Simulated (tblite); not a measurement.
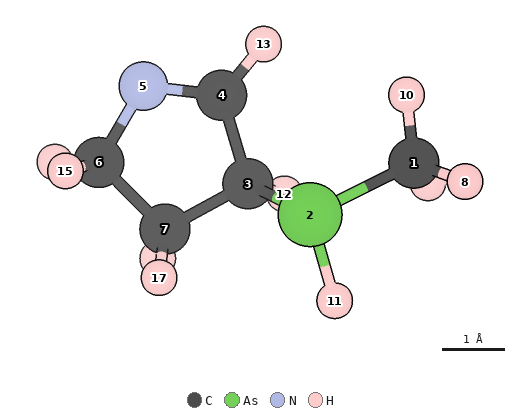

Figure 1. The input geometry (ball-and-stick view, seen at a tilt; atoms are numbered from 1 in the order of the input).

Run report: C₅H₁₀AsN, geometry relaxation

C₅H₁₀AsN, computed with GFN2-xTB geometry optimisation, gas phase (tblite 0.8.0).

## Input
```
{"job": {"xc": "GFN2-xTB", "basis": "xTB", "kind": "relax"}, "charge": 0, "multiplicity": 1}
C      2.727300     0.472500     0.098900
As     1.221600    -0.353400     1.074900
C     -0.044300    -0.165900    -0.411100
C     -0.568100     1.236900    -0.472700
N     -1.821100     1.321600    -0.234400
C     -2.441700     0.051300     0.007800
C     -1.324800    -0.981800    -0.184900
H      3.665600     0.329600     0.672200
H      2.827500     0.008500    -0.901600
H      2.526000     1.561700    -0.007200
H      1.640700    -1.799200     0.635900
H      0.418300    -0.436900    -1.379600
H      0.043600     2.100100    -0.657100
H     -3.265600    -0.114800    -0.708400
H     -2.825700     0.035100     1.054300
H     -1.543800    -1.611600    -1.061200
H     -1.242600    -1.641800     0.712500
```

The first line tells a small driver script what to run in tblite; the rest is the geometry in Å.

Run on 1 CPU thread, shared host.

Launch command:
```bash
OMP_NUM_THREADS=1 python <driver script> task.json out
```

## The program's output
```
step      E/eV     max force
  0    -573.04223    1.975
  1    -573.12834    1.449
  2    -573.16920    0.484
  3    -573.18543    0.235
  4    -573.19296    0.164
  5    -573.19656    0.174
  6    -573.20158    0.178
  7    -573.20484    0.154
  8    -573.20700    0.102
  9    -573.20808    0.104
 10    -573.20884    0.064
 11    -573.20948    0.049
 12    -573.21013    0.066
 13    -573.21089    0.102
 14    -573.21168    0.098
 15    -573.21232    0.060
 16    -573.21277    0.057
 17    -573.21313    0.050
 18    -573.21347    0.046
 19    -573.21378    0.049
 20    -573.21403    0.043
 21    -573.21425    0.037
 22    -573.21425    0.037
 23    -573.21437    0.031
 24    -573.21465    0.029
 25    -573.21473    0.034
 26    -573.21491    0.031
 27    -573.21507    0.033
 28    -573.21526    0.045
 29    -573.21547    0.058
 30    -573.21575    0.053
 31    -573.21603    0.037
 32    -573.21627    0.040
 33    -573.21650    0.050
 34    -573.21680    0.068
 35    -573.21721    0.066
 36    -573.21774    0.060
 37    -573.21837    0.071
 38    -573.21911    0.070
 39    -573.21998    0.100
 40    -573.22104    0.095
 41    -573.22230    0.105
 42    -573.22372    0.126
 43    -573.22526    0.123
 44    -573.22690    0.121
 45    -573.22848    0.096
 46    -573.22964    0.063
 47    -573.23015    0.065
 48    -573.23015    0.087
 49    -573.23064    0.036
 50    -573.23081    0.029
 51    -573.23108    0.048
 52    -573.23128    0.065
 53    -573.23154    0.061
 54    -573.23175    0.039
 55    -573.23191    0.040
 56    -573.23207    0.039
 57    -573.23231    0.050
 58    -573.23261    0.050
 59    -573.23294    0.042
 60    -573.23325    0.049
 61    -573.23356    0.054
 62    -573.23393    0.071
 63    -573.23433    0.060
 64    -573.23466    0.034
 65    -573.23488    0.039
 66    -573.23507    0.046
 67    -573.23531    0.053
 68    -573.23561    0.044
 69    -573.23596    0.051
 70    -573.23638    0.059
 71    -573.23701    0.061
 72    -573.23774    0.070
 73    -573.23849    0.051
 74    -573.23902    0.054
 75    -573.23944    0.053
 76    -573.23986    0.071
 77    -573.24032    0.058
 78    -573.24083    0.039
 79    -573.24104    0.033
 80    -573.24120    0.025
 81    -573.24132    0.024
 82    -573.24142    0.022
 83    -573.24149    0.020
 84    -573.24156    0.020
 85    -573.24161    0.016
 86    -573.24165    0.013
 87    -573.24168    0.012
 88    -573.24171    0.012
 89    -573.24174    0.013
 90    -573.24177    0.012
 91    -573.24179    0.011
 92    -573.24181    0.010
 93    -573.24182    0.008
 94    -573.24183    0.007
 95    -573.24184    0.006
 96    -573.24185    0.007
 97    -573.24185    0.007
 98    -573.24186    0.006
 99    -573.24187    0.005
100    -573.24187    0.007
101    -573.24188    0.008
102    -573.24189    0.009
103    -573.24190    0.006
104    -573.24190    0.005
105    -573.24191    0.005
106    -573.24191    0.005
107    -573.24192    0.005
108    -573.24192    0.006
109    -573.24192    0.008
110    -573.24193    0.008
111    -573.24194    0.008
112    -573.24195    0.008
113    -573.24195    0.005
114    -573.24196    0.004
115    -573.24196    0.005
116    -573.24196    0.006
117    -573.24197    0.007
118    -573.24197    0.005
119    -573.24198    0.004
120    -573.24198    0.005
121    -573.24198    0.005
122    -573.24199    0.005
123    -573.24199    0.003
```

## Trajectory as extended XYZ (Å, eV, eV/Å), 12 frames, from step=0 to step=123
```
17
Properties=species:S:1:pos:R:3:forces:R:3 step=0 energy=-573.04223
C     2.7273    0.4725    0.0989    0.2910   0.2230  -0.0220
As    1.2216   -0.3534    1.0749    0.6600  -0.5770  -0.0330
C    -0.0443   -0.1659   -0.4111   -0.2700  -0.0340  -0.6980
C    -0.5681    1.2369   -0.4727   -1.6550  -0.9590   0.4920
N    -1.8211    1.3216   -0.2344    0.6910   1.0950  -0.2880
C    -2.4417    0.0513    0.0078    0.2240  -0.0450   0.2620
C    -1.3248   -0.9818   -0.1849    0.0560  -1.0870   0.1690
H     3.6656    0.3296    0.6722   -0.4550   0.1780  -0.4230
H     2.8275    0.0085   -0.9016    0.0380   0.3530   0.5100
H     2.5260    1.5617   -0.0072    0.2730  -0.6660   0.0320
H     1.6407   -1.7992    0.6359   -0.2000   0.4980   0.2550
H     0.4183   -0.4369   -1.3796    0.0880   0.1140   0.3640
H     0.0436    2.1001   -0.6571   -0.0540   0.1200  -0.0560
H    -3.2656   -0.1148   -0.7084    0.1570   0.2870   0.4120
H    -2.8257    0.0351    1.0543    0.0290   0.1460  -0.6840
H    -1.5438   -1.6116   -1.0612    0.1150   0.0620   0.2980
H    -1.2426   -1.6418    0.7125    0.0120   0.2920  -0.5920
17
Properties=species:S:1:pos:R:3:forces:R:3 step=11 energy=-573.20948
C     2.7514    0.4726    0.1029   -0.0080  -0.0040   0.0130
As    1.2562   -0.3675    1.0758    0.0070   0.0280   0.0000
C    -0.0685   -0.1842   -0.4222    0.0340   0.0260   0.0160
C    -0.6051    1.2062   -0.4627   -0.0310  -0.0200  -0.0100
N    -1.8355    1.3435   -0.2312   -0.0090   0.0220  -0.0030
C    -2.4408    0.0555    0.0086    0.0130   0.0360   0.0010
C    -1.3392   -1.0152   -0.1984   -0.0100   0.0130   0.0040
H     3.6865    0.3494    0.6454    0.0220  -0.0090   0.0100
H     2.8590    0.0418   -0.8909    0.0310   0.0140  -0.0250
H     2.5559    1.5397    0.0048    0.0310   0.0320   0.0090
H     1.6270   -1.7730    0.6577    0.0100  -0.0140   0.0130
H     0.4534   -0.4202   -1.3549   -0.0230  -0.0400  -0.0080
H     0.0146    2.0700   -0.6673   -0.0200  -0.0440  -0.0020
H    -3.2834   -0.0590   -0.6793    0.0160  -0.0180   0.0420
H    -2.8357    0.0599    1.0294    0.0050  -0.0360  -0.0320
H    -1.5585   -1.6481   -1.0586   -0.0270   0.0280  -0.0290
H    -1.2442   -1.6593    0.6794   -0.0410  -0.0140   0.0020
17
Properties=species:S:1:pos:R:3:forces:R:3 step=22 energy=-573.21425
C     2.7689    0.4797    0.1033    0.0110   0.0220  -0.0080
As    1.2635   -0.3528    1.0730   -0.0170   0.0330   0.0040
C    -0.0753   -0.1925   -0.4198    0.0070   0.0010  -0.0120
C    -0.6117    1.1974   -0.4701   -0.0030  -0.0070  -0.0100
N    -1.8400    1.3414   -0.2316   -0.0030   0.0220  -0.0090
C    -2.4475    0.0566    0.0153    0.0120   0.0080  -0.0010
C    -1.3530   -1.0166   -0.2029    0.0220  -0.0140   0.0030
H     3.7008    0.3403    0.6498   -0.0130  -0.0300   0.0100
H     2.8860    0.0682   -0.8985   -0.0170  -0.0180   0.0070
H     2.5943    1.5522    0.0186   -0.0080   0.0160   0.0190
H     1.6349   -1.7638    0.6774    0.0170  -0.0130  -0.0100
H     0.4421   -0.4449   -1.3507    0.0050   0.0020  -0.0080
H     0.0105    2.0562   -0.6839   -0.0060  -0.0090  -0.0020
H    -3.2945   -0.0611   -0.6651   -0.0150   0.0090   0.0230
H    -2.8350    0.0543    1.0381    0.0060   0.0070  -0.0060
H    -1.5770   -1.6267   -1.0789   -0.0100  -0.0040   0.0070
H    -1.2740   -1.6760    0.6642    0.0120  -0.0270  -0.0060
17
Properties=species:S:1:pos:R:3:forces:R:3 step=33 energy=-573.21650
C     2.7591    0.4844    0.1135    0.0110   0.0110  -0.0010
As    1.2459   -0.3425    1.0740    0.0350  -0.0150  -0.0320
C    -0.0752   -0.1957   -0.4339   -0.0080   0.0040  -0.0030
C    -0.6108    1.1940   -0.4866   -0.0110   0.0050  -0.0100
N    -1.8371    1.3404   -0.2397   -0.0020  -0.0060   0.0070
C    -2.4415    0.0568    0.0231    0.0070  -0.0050  -0.0030
C    -1.3511   -1.0203   -0.2105   -0.0130   0.0120   0.0050
H     3.6863    0.3144    0.6587    0.0110  -0.0080   0.0000
H     2.8621    0.0749   -0.8907    0.0040   0.0050   0.0020
H     2.6098    1.5609    0.0380   -0.0120   0.0180   0.0220
H     1.6481   -1.7481    0.6781   -0.0310   0.0010   0.0250
H     0.4457   -0.4480   -1.3628    0.0050  -0.0160   0.0060
H     0.0112    2.0520   -0.7027    0.0000  -0.0060  -0.0220
H    -3.3029   -0.0613   -0.6395    0.0030  -0.0040   0.0230
H    -2.8104    0.0645    1.0534    0.0220  -0.0180  -0.0140
H    -1.5876   -1.6283   -1.0853    0.0020   0.0250   0.0010
H    -1.2586   -1.6862    0.6511   -0.0240  -0.0020  -0.0050
17
Properties=species:S:1:pos:R:3:forces:R:3 step=44 energy=-573.22690
C     2.7466    0.5082    0.1623    0.0400   0.0180  -0.0060
As    1.1926   -0.3001    1.0755    0.0580  -0.0690  -0.0800
C    -0.0750   -0.2136   -0.4866   -0.0470  -0.0150  -0.0040
C    -0.6131    1.1720   -0.5910   -0.0620  -0.0050   0.0330
N    -1.8258    1.3303   -0.2826    0.0180  -0.0130   0.0330
C    -2.4080    0.0585    0.0773   -0.0010  -0.0360  -0.0110
C    -1.3560   -1.0275   -0.2532   -0.0050  -0.0080  -0.0080
H     3.6678    0.2226    0.6713   -0.0370   0.0100   0.0030
H     2.8133    0.1897   -0.8791   -0.0230   0.0240   0.0530
H     2.6737    1.5969    0.1959   -0.0200  -0.0510  -0.0150
H     1.6058   -1.7219    0.7351   -0.0210   0.0610   0.0210
H     0.4652   -0.5094   -1.3923    0.0130   0.0100   0.0600
H    -0.0062    2.0202   -0.8796   -0.0060  -0.0370  -0.0150
H    -3.3453   -0.0670   -0.4711    0.0320  -0.0040   0.0050
H    -2.6497    0.0733    1.1468    0.0440   0.0790  -0.0450
H    -1.6346   -1.5752   -1.1563   -0.0120   0.0280   0.0150
H    -1.2584   -1.7449    0.5660    0.0280   0.0070  -0.0400
17
Properties=species:S:1:pos:R:3:forces:R:3 step=55 energy=-573.23191
C     2.7329    0.5238    0.1956   -0.0030  -0.0070   0.0050
As    1.1586   -0.2812    1.0742   -0.0020   0.0010  -0.0050
C    -0.0788   -0.2280   -0.5156    0.0050   0.0000   0.0000
C    -0.6195    1.1520   -0.6554    0.0140   0.0020  -0.0060
N    -1.8219    1.3202   -0.3152    0.0100   0.0010   0.0010
C    -2.3788    0.0582    0.1144    0.0030   0.0020  -0.0020
C    -1.3612   -1.0337   -0.2816    0.0000   0.0000  -0.0050
H     3.6420    0.1713    0.6813    0.0020   0.0230   0.0170
H     2.7827    0.2676   -0.8622   -0.0180  -0.0030   0.0060
H     2.6992    1.6090    0.2941   -0.0140  -0.0070  -0.0150
H     1.5801   -1.7002    0.7631    0.0080  -0.0160  -0.0090
H     0.4865   -0.5449   -1.3965   -0.0010  -0.0070  -0.0020
H    -0.0224    1.9853   -0.9980    0.0130   0.0110  -0.0050
H    -3.3554   -0.0778   -0.3533   -0.0230   0.0060   0.0320
H    -2.5197    0.1092    1.1998   -0.0070  -0.0010   0.0010
H    -1.6809   -1.5263   -1.2022    0.0210  -0.0070  -0.0140
H    -1.2504   -1.7925    0.4959   -0.0070   0.0010   0.0010
17
Properties=species:S:1:pos:R:3:forces:R:3 step=67 energy=-573.23531
C     2.7103    0.5286    0.2071   -0.0260  -0.0180   0.0110
As    1.1533   -0.3153    1.0813    0.0090   0.0510  -0.0130
C    -0.0735   -0.2369   -0.5139    0.0060   0.0040  -0.0130
C    -0.6055    1.1456   -0.6673    0.0130   0.0010   0.0080
N    -1.8087    1.3214   -0.3324    0.0000  -0.0040   0.0240
C    -2.3645    0.0671    0.1239    0.0050   0.0020   0.0040
C    -1.3639   -1.0320   -0.2933   -0.0060  -0.0010  -0.0010
H     3.6290    0.2281    0.7089   -0.0030   0.0160   0.0130
H     2.7748    0.2436   -0.8426    0.0120   0.0140   0.0060
H     2.6284    1.6138    0.2746   -0.0030  -0.0140  -0.0090
H     1.5891   -1.7219    0.7384    0.0120  -0.0190   0.0000
H     0.4976   -0.5594   -1.3889   -0.0030  -0.0090  -0.0130
H    -0.0059    1.9745   -1.0179    0.0020  -0.0170  -0.0050
H    -3.3621   -0.0668   -0.2999    0.0310   0.0110   0.0110
H    -2.4603    0.1302    1.2153   -0.0100  -0.0150  -0.0260
H    -1.6811   -1.5032   -1.2265   -0.0340   0.0030   0.0140
H    -1.2639   -1.8052    0.4715   -0.0050  -0.0060  -0.0100
17
Properties=species:S:1:pos:R:3:forces:R:3 step=78 energy=-573.24083
C     2.6640    0.5538    0.2381   -0.0020  -0.0030  -0.0040
As    1.1168   -0.3438    1.0671    0.0110   0.0110   0.0000
C    -0.0708   -0.2797   -0.5598   -0.0090   0.0120  -0.0080
C    -0.5703    1.1144   -0.7091   -0.0040   0.0270   0.0280
N    -1.7490    1.3263   -0.3114   -0.0180  -0.0010   0.0100
C    -2.3148    0.0854    0.1701   -0.0130  -0.0140  -0.0020
C    -1.3815   -1.0357   -0.3296   -0.0080  -0.0190   0.0040
H     3.5766    0.3324    0.7894   -0.0090  -0.0040   0.0230
H     2.7939    0.2361   -0.7954    0.0140   0.0160  -0.0160
H     2.5117    1.6329    0.2604    0.0050   0.0050  -0.0090
H     1.6074   -1.7373    0.7364   -0.0030  -0.0020  -0.0090
H     0.5015   -0.6196   -1.4269   -0.0090  -0.0290   0.0020
H     0.0300    1.9244   -1.0986    0.0180  -0.0100   0.0010
H    -3.3422   -0.0091   -0.1858    0.0090   0.0040  -0.0010
H    -2.3357    0.1275    1.2672    0.0160   0.0190  -0.0270
H    -1.7564   -1.4499   -1.2691    0.0020   0.0110  -0.0010
H    -1.2882   -1.8461    0.3955    0.0020  -0.0210   0.0080
17
Properties=species:S:1:pos:R:3:forces:R:3 step=89 energy=-573.24174
C     2.6585    0.5603    0.2380    0.0040   0.0020   0.0000
As    1.1163   -0.3499    1.0611   -0.0090  -0.0060   0.0040
C    -0.0735   -0.2888   -0.5636   -0.0030  -0.0020  -0.0060
C    -0.5634    1.1089   -0.7083   -0.0030   0.0020   0.0020
N    -1.7395    1.3276   -0.3066    0.0000  -0.0080   0.0000
C    -2.3101    0.0885    0.1751    0.0000  -0.0080  -0.0020
C    -1.3880   -1.0377   -0.3330    0.0000  -0.0030   0.0030
H     3.5618    0.3595    0.8123    0.0060   0.0010  -0.0010
H     2.8145    0.2356   -0.7900    0.0040  -0.0030   0.0010
H     2.4893    1.6372    0.2445    0.0040   0.0040   0.0030
H     1.6113   -1.7411    0.7267    0.0080   0.0020  -0.0040
H     0.4943   -0.6381   -1.4298    0.0050   0.0010  -0.0050
H     0.0451    1.9132   -1.0966    0.0040   0.0070  -0.0040
H    -3.3402    0.0015   -0.1727   -0.0080   0.0030   0.0000
H    -2.3189    0.1312    1.2716    0.0000   0.0050   0.0010
H    -1.7680   -1.4407   -1.2751   -0.0030   0.0030   0.0000
H    -1.2966   -1.8553    0.3846   -0.0100  -0.0020   0.0080
17
Properties=species:S:1:pos:R:3:forces:R:3 step=100 energy=-573.24187
C     2.6615    0.5618    0.2393   -0.0060  -0.0020   0.0020
As    1.1182   -0.3519    1.0593   -0.0010  -0.0030  -0.0030
C    -0.0750   -0.2908   -0.5641    0.0040   0.0030   0.0020
C    -0.5639    1.1077   -0.7084   -0.0010   0.0010  -0.0010
N    -1.7403    1.3269   -0.3079   -0.0030   0.0010   0.0010
C    -2.3120    0.0887    0.1744    0.0000   0.0000   0.0000
C    -1.3906   -1.0387   -0.3321    0.0050   0.0010   0.0000
H     3.5639    0.3616    0.8156    0.0000  -0.0010  -0.0010
H     2.8199    0.2363   -0.7881    0.0040   0.0020   0.0010
H     2.4921    1.6386    0.2454    0.0000   0.0030   0.0020
H     1.6185   -1.7400    0.7210    0.0020  -0.0020  -0.0020
H     0.4921   -0.6390   -1.4314   -0.0020  -0.0030   0.0010
H     0.0452    1.9125   -1.0954    0.0000  -0.0050  -0.0020
H    -3.3424    0.0023   -0.1730   -0.0020   0.0020   0.0000
H    -2.3205    0.1337    1.2709   -0.0020  -0.0010   0.0000
H    -1.7709   -1.4419   -1.2740   -0.0010   0.0020   0.0000
H    -1.3027   -1.8557    0.3868    0.0040   0.0030   0.0030
17
Properties=species:S:1:pos:R:3:forces:R:3 step=111 energy=-573.24194
C     2.6618    0.5625    0.2410    0.0000   0.0010   0.0020
As    1.1206   -0.3574    1.0569   -0.0030  -0.0050  -0.0060
C    -0.0755   -0.2918   -0.5644    0.0030   0.0020   0.0020
C    -0.5638    1.1068   -0.7096   -0.0020   0.0020   0.0020
N    -1.7399    1.3272   -0.3087    0.0010   0.0040   0.0000
C    -2.3130    0.0901    0.1747    0.0030   0.0010  -0.0010
C    -1.3914   -1.0382   -0.3296    0.0040  -0.0020  -0.0030
H     3.5634    0.3638    0.8191    0.0010   0.0000  -0.0010
H     2.8245    0.2398   -0.7866   -0.0010   0.0010   0.0000
H     2.4893    1.6389    0.2492    0.0000   0.0030   0.0010
H     1.6239   -1.7430    0.7115   -0.0030   0.0020   0.0000
H     0.4895   -0.6411   -1.4327   -0.0030  -0.0010   0.0020
H     0.0452    1.9103   -1.0994    0.0000  -0.0020   0.0020
H    -3.3431    0.0047   -0.1747    0.0040  -0.0010   0.0010
H    -2.3241    0.1357    1.2711    0.0000   0.0030  -0.0020
H    -1.7724   -1.4428   -1.2706   -0.0020  -0.0050   0.0010
H    -1.3021   -1.8534    0.3912   -0.0030   0.0000   0.0000
17
Properties=species:S:1:pos:R:3:forces:R:3 step=123 energy=-573.24199
C     2.6602    0.5651    0.2447    0.0000   0.0000  -0.0010
As    1.1196   -0.3619    1.0537   -0.0030   0.0000  -0.0010
C    -0.0759   -0.2942   -0.5676   -0.0010  -0.0010   0.0000
C    -0.5625    1.1048   -0.7137    0.0020   0.0000   0.0010
N    -1.7374    1.3276   -0.3109    0.0000  -0.0010  -0.0010
C    -2.3108    0.0918    0.1756    0.0010   0.0000   0.0000
C    -1.3921   -1.0388   -0.3289   -0.0010   0.0010   0.0000
H     3.5618    0.3634    0.8217    0.0000  -0.0010  -0.0010
H     2.8235    0.2492   -0.7849    0.0000   0.0020  -0.0010
H     2.4869    1.6413    0.2600   -0.0020  -0.0010   0.0000
H     1.6246   -1.7453    0.7031    0.0030   0.0000   0.0010
H     0.4868   -0.6456   -1.4365    0.0010   0.0000   0.0020
H     0.0473    1.9066   -1.1058    0.0010   0.0010   0.0000
H    -3.3418    0.0066   -0.1705    0.0000   0.0010   0.0000
H    -2.3184    0.1397    1.2719   -0.0010   0.0000   0.0010
H    -1.7763   -1.4457   -1.2676    0.0010  -0.0010  -0.0010
H    -1.3025   -1.8524    0.3939   -0.0010   0.0000  -0.0010
```

## Summary

| quantity | value |
| --- | --- |
| outcome | converged |
| total energy | −573.2420 eV |
| wall time | 0.7 s |
| peak memory | 1 GiB |

Hardware used: one thread of Intel Xeon Platinum 8488C. The machine was shared with other jobs.
